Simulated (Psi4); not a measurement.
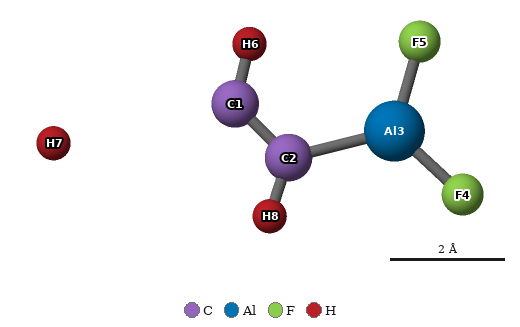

**Figure 1.** The input geometry (ball-and-stick view, seen on its broad side; atoms are numbered from 1 in the order of the input). Sticks mark near contacts. Bond lengths as drawn: Al–C 1.92 Å, Al–F 1.64 Å, C–C 1.33 Å and C–H 1.09 Å.

**C2H3AlF2: single-point calculation (part 1 of 2)**

The run: single-point calculation of C2H3AlF2. Method and program: CAM-B3LYP/def2-SVP, UKS (Psi4 1.11).

## What the program printed
```
Psi4 1.11 release

   => Loading Basis Set <=

    Name: DEF2-SVP
    Role: ORBITAL
    Keyword: BASIS

         ---------------------------------------------------------
                                   SCF
                              UHF Reference
                        1 Threads,   1525 MiB Core
         ---------------------------------------------------------

  ==> Geometry <==

    Molecular point group: c1
    Full point group: C1

    Geometry (in Angstrom), charge = 0, multiplicity = 1:

       Center              X                  Y                   Z               Mass
    ------------   -----------------  -----------------  -----------------  -----------------
         C            0.610083244941    -0.239464407154     2.351699217473    12.000000000000
         C           -0.063416755059    -0.810164407154     1.350499217473    12.000000000000
         AL          -0.115816755059     0.010635592846    -0.380000782527    26.981538530000
         F           -0.925716755059    -0.642664407154    -1.649900782527    18.998403162730
         F            0.674383244941     1.429035592846    -0.632400782527    18.998403162730
         H            1.146083244941     0.697935592846     2.226299217473     1.007825032230
         H            0.757982244941    -1.559757407154     5.333083217473     1.007825032230
         H           -0.574616755059    -1.748964407154     1.555999217473     1.007825032230

  Running in c1 symmetry.

  Rotational constants: A =      0.21294  B =      0.08359  C =      0.06003 [cm^-1]
  Rotational constants: A =   6383.91875  B =   2505.98339  C =   1799.56927 [MHz]
  Nuclear repulsion =  198.092160830533402

  Charge       = 0
  Multiplicity = 1
  Electrons    = 46
  Nalpha       = 23
  Nbeta        = 23

  ==> Algorithm <==

  SCF Algorithm Type is DF.
  DIIS enabled.
  MOM disabled.
  Fractional occupation disabled.
  Guess Type is SAD.
  Energy threshold   = 1.00e-06
  Density threshold  = 1.00e-06
  Integral threshold = 1.00e-12

  ==> Primary Basis <==

  Basis Set: DEF2-SVP
    Blend: DEF2-SVP
    Number of shells: 41
    Number of basis functions: 89
    Number of Cartesian functions: 94
    Spherical Harmonics?: true
    Max angular momentum: 2

   => Loading Basis Set <=

    Name: (DEF2-SVP AUX)
    Role: JKFIT
    Keyword: DF_BASIS_SCF

  ==> Integral Setup <==

  DFHelper Memory: AOs need 0.030 GiB; user supplied 1.118 GiB.
  SCF_SUBTYPE=INCORE selected. In-core MEM_DF algorithm will be used.
  Using in-core AOs.

  ==> MemDFJK: Density-Fitted J/K Matrices <==

    J tasked:                   Yes
    K tasked:                   Yes
    wK tasked:                   No
    Memory [MiB]:              1144
    Algorithm:                 Core
    Schwarz Cutoff:           1E-12
    Mask sparsity (%):       6.9941
    Fitting Condition:        1E-10

   => Auxiliary Basis Set <=

  Basis Set: (DEF2-SVP AUX)
    Blend: DEF2-UNIVERSAL-JKFIT
    Number of shells: 156
    Number of basis functions: 486
    Number of Cartesian functions: 579
    Spherical Harmonics?: true
    Max angular momentum: 4

  Minimum eigenvalue in the overlap matrix is 3.6486862144E-03.
  Reciprocal condition number of the overlap matrix is 7.3661276831E-04.
    Using symmetric orthogonalization.

  ==> Pre-Iterations <==

  SCF Guess: Superposition of Atomic Densities via on-the-fly atomic UHF (no occupation information).

   -------------------------
    Irrep   Nso     Nmo
   -------------------------
     A         89      89
   -------------------------
    Total      89      89
   -------------------------

  ==> Iterations <==

                           Total Energy        Delta E     RMS |[F,P]|

   @DF-UHF iter SAD:  -516.19838421562758   -5.16198e+02   0.00000e+00
  Mixing beta HOMO/LUMO orbitals (23,24)
   @DF-UHF iter   1:  -517.51365759074395   -1.31527e+00   7.12487e-03 ADIIS/DIIS
   @DF-UHF iter   2:  -517.38894047909434    1.24717e-01   7.55873e-03 ADIIS/DIIS
   @DF-UHF iter   3:  -517.37635150491963    1.25890e-02   7.42028e-03 ADIIS/DIIS
   @DF-UHF iter   4:  -517.79306194515084   -4.16710e-01   1.27878e-03 ADIIS/DIIS
   @DF-UHF iter   5:  -517.80961851097061   -1.65566e-02   5.78680e-04 ADIIS/DIIS
   @DF-UHF iter   6:  -517.81577280385000   -6.15429e-03   3.99541e-04 ADIIS/DIIS
   @DF-UHF iter   7:  -517.82037569737895   -4.60289e-03   2.00409e-04 ADIIS/DIIS
   @DF-UHF iter   8:  -517.82149403191511   -1.11833e-03   1.67155e-04 ADIIS/DIIS
   @DF-UHF iter   9:  -517.82248048047529   -9.86449e-04   1.29307e-04 ADIIS/DIIS
   @DF-UHF iter  10:  -517.82400120879936   -1.52073e-03   8.22755e-05 DIIS
   @DF-UHF iter  11:  -517.82456013448677   -5.58926e-04   5.39159e-05 DIIS
   @DF-UHF iter  12:  -517.82478142354921   -2.21289e-04   8.12091e-05 DIIS
   @DF-UHF iter  13:  -517.82471788731675    6.35362e-05   1.90884e-05 DIIS
   @DF-UHF iter  14:  -517.82473712881222   -1.92415e-05   7.01698e-06 DIIS
   @DF-UHF iter  15:  -517.82473932878634   -2.19997e-06   4.29631e-06 DIIS
   @DF-UHF iter  16:  -517.82473972379807   -3.95012e-07   1.42977e-06 DIIS
   @DF-UHF iter  17:  -517.82473976343363   -3.96356e-08   6.18002e-07 DIIS
  Energy and wave function converged.

    Negative totally symmetric eigenvalue detected: -0.306005
    Wavefunction unstable!
    Lowest UHF->UHF stability eigenvalues:
       A -0.306005

    Rotating orbitals by 0.5 * pi / 2 radians along unstable eigenvector.
    Running SCF again with the rotated orbitals.
   @DF-UHF iter  18:  -517.83867438873858   -5.17839e+02   2.90413e-03 ADIIS/DIIS
   @DF-UHF iter  19:  -517.95874935493703   -1.20075e-01   1.15478e-03 ADIIS/DIIS
   @DF-UHF iter  20:  -517.97302100702427   -1.42717e-02   4.57750e-04 ADIIS/DIIS
   @DF-UHF iter  21:  -517.97521051770082   -2.18951e-03   1.68295e-04 ADIIS/DIIS
   @DF-UHF iter  22:  -517.97573295694406   -5.22439e-04   1.33373e-04 ADIIS/DIIS
   @DF-UHF iter  23:  -517.97611245707526   -3.79500e-04   1.20638e-04 ADIIS/DIIS
   @DF-UHF iter  24:  -517.97703829594150   -9.25839e-04   1.00441e-04 ADIIS/DIIS
   @DF-UHF iter  25:  -517.97819953682813   -1.16124e-03   4.28365e-05 DIIS
   @DF-UHF iter  26:  -517.97821846237139   -1.89255e-05   2.58984e-05 DIIS
   @DF-UHF iter  27:  -517.97824954086650   -3.10785e-05   1.00333e-05 DIIS
   @DF-UHF iter  28:  -517.97825290575599   -3.36489e-06   5.77420e-06 DIIS
   @DF-UHF iter  29:  -517.97825427577993   -1.37002e-06   3.00273e-06 DIIS
   @DF-UHF iter  30:  -517.97825471351985   -4.37740e-07   1.05971e-06 DIIS
   @DF-UHF iter  31:  -517.97825478683649   -7.33166e-08   1.37959e-07 DIIS
    Wavefunction stable under totally symmetric rotations.
    Lowest totally symmetric eigenvalue: 0.085507
    Lowest UHF->UHF stability eigenvalues:
       A 0.085507

    Stability analysis over.

  ==> Post-Iterations <==

   @Spin Contamination Metric:   1.225380190E+00
   @S^2 Expected:                0.000000000E+00
   @S^2 Observed:                1.225380190E+00
   @S   Expected:                0.000000000E+00
   @S   Observed:                0.000000000E+00

    Orbital Energies [Eh]
    ---------------------

    Alpha Occupied:

       1A    -58.503567     2A    -26.256400     3A    -26.255794
       4A    -11.254969     5A    -11.246249     6A     -4.935507
       7A     -3.256393     8A     -3.255224     9A     -3.252184
      10A     -1.526303    11A     -1.517493    12A     -1.012504
      13A     -0.739907    14A     -0.699577    15A     -0.663824
      16A     -0.647972    17A     -0.641077    18A     -0.627159
      19A     -0.619397    20A     -0.578684    21A     -0.523036
      22A     -0.498171    23A     -0.417347

    Alpha Virtual:

      24A      0.076897    25A      0.094518    26A      0.106541
      27A      0.181949    28A      0.195202    29A      0.216434
      30A      0.246822    31A      0.278653    32A      0.340023
      33A      0.452034    34A      0.454606    35A      0.555314
      36A      0.572937    37A      0.600284    38A      0.633467
      39A      0.640460    40A      0.667985    41A      0.697023
      42A      0.747679    43A      0.793015    44A      0.826352
      45A      0.830462    46A      0.842226    47A      0.908376
      48A      0.917898    49A      1.031356    50A      1.094256
      51A      1.133616    52A      1.214342    53A      1.499668
      54A      1.539661    55A      1.549607    56A      1.555933
      57A      1.595461    58A      1.596436    59A      1.598467
      60A      1.613312    61A      1.618119    62A      1.620097
      63A      1.708472    64A      1.768287    65A      1.895896
      66A      1.950850    67A      2.022052    68A      2.063292
      69A      2.125697    70A      2.175365    71A      2.238534
      72A      2.400388    73A      2.456705    74A      2.546027
      75A      2.734924    76A      2.741540    77A      3.076862
      78A      3.272044    79A      3.366932    80A      3.466488
      81A      3.467526    82A      3.470253    83A      3.480810
      84A      3.510964    85A      3.542310    86A      3.573934
      87A      3.668134    88A      3.821908    89A      4.024385

    Beta Occupied:

       1A    -58.504369     2A    -26.256426     3A    -26.256085
       4A    -11.293507     5A    -11.234396     6A     -4.937055
       7A     -3.256421     8A     -3.255803     9A     -3.254317
      10A     -1.526775    11A     -1.518018    12A     -1.049727
      13A     -0.777839    14A     -0.701870    15A     -0.665877
      16A     -0.650757    17A     -0.640365    18A     -0.626493
      19A     -0.620856    20A     -0.596450    21A     -0.584235
      22A     -0.430924    23A     -0.405632

    Beta Virtual:

      24A      0.061329    25A      0.073318    26A      0.090209
      27A      0.181020    28A      0.186386    29A      0.216147
      30A      0.239442    31A      0.275144    32A      0.336363
      33A      0.436089    34A      0.454067    35A      0.542038
      36A      0.574607    37A      0.602961    38A      0.622058
      39A      0.639108    40A      0.668931    41A      0.710792
      42A      0.742672    43A      0.796758    44A      0.819832
      45A      0.827747    46A      0.846878    47A      0.885894
      48A      0.909684    49A      1.009619    50A      1.087788
      51A      1.120280    52A      1.205088    53A      1.486416
      54A      1.539097    55A      1.544879    56A      1.555445
      57A      1.579368    58A      1.609237    59A      1.618329
      60A      1.704090    61A      1.720905    62A      1.727005
      63A      1.730829    64A      1.746224    65A      1.866061
      66A      1.949465    67A      2.000132    68A      2.062223
      69A      2.094450    70A      2.170574    71A      2.217521
      72A      2.369402    73A      2.442929    74A      2.534283
      75A      2.718623    76A      2.723945    77A      3.057155
      78A      3.262368    79A      3.344542    80A      3.466588
      81A      3.467589    82A      3.470217    83A      3.480768
      84A      3.510318    85A      3.542260    86A      3.573741
      87A      3.667759    88A      3.821153    89A      4.023942

    Final Occupation by Irrep:
              A
    DOCC [    23 ]
    SOCC [     0 ]
    NA   [    23 ]
    NB   [    23 ]

  @DF-UHF Final Energy:  -517.97825478683649

   => Energetics <=

    Nuclear Repulsion Energy =            198.0921608305334018
    One-Electron Energy =               -1114.1678876023029261
    Two-Electron Energy =                 398.0974719849330086
    Total Energy =                       -517.9782547868364873

  UHF NO Occupations:
  HONO-2 :   21  A 1.9975345
  HONO-1 :   22  A 1.8816576
  HONO-0 :   23  A 1.0911357
  LUNO+0 :   24  A 0.9088643
  LUNO+1 :   25  A 0.1183424
  LUNO+2 :   26  A 0.0024655
  LUNO+3 :   27  A 0.0016090

Computation Completed

Properties will be evaluated at   0.000000,   0.000000,   0.000000 [a0]

Properties computed using the SCF density matrix

 Multipole Moments:

 ------------------------------------------------------------------------------------
     Multipole            Electronic (a.u.)      Nuclear  (a.u.)        Total (a.u.)
 ------------------------------------------------------------------------------------

 L = 1.  Multiply by 2.5417464519 to convert [e a0] to [Debye]
 Dipole X            :         -1.5533140            1.5908249            0.0375108
 Dipole Y            :          2.9606354           -3.1992227           -0.2385872
 Dipole Z            :        -10.4788375           11.0508312            0.5719937
 Magnitude           :                                                    0.6208927

 ------------------------------------------------------------------------------------

	total time  =          5 seconds =       0.08 minutes

   => Loading Basis Set <=

    Name: DEF2-SVP
    Role: ORBITAL
    Keyword: BASIS

         ---------------------------------------------------------
                                   SCF
                              UKS Reference
                        1 Threads,   1525 MiB Core
         ---------------------------------------------------------

  ==> Geometry <==

    Molecular point group: c1
    Full point group: C1

    Geometry (in Angstrom), charge = 0, multiplicity = 1:
```

Cost: the Psi4 run behind this (8 atoms in its input) took 18 s (wall time) on one thread of Intel Xeon Platinum 8259CL (Skylake/Cascade Lake). The command was `psi4 -i c2h3alf2.inp -o c2h3alf2.out -n 1`. The host was shared, so the time is rough.
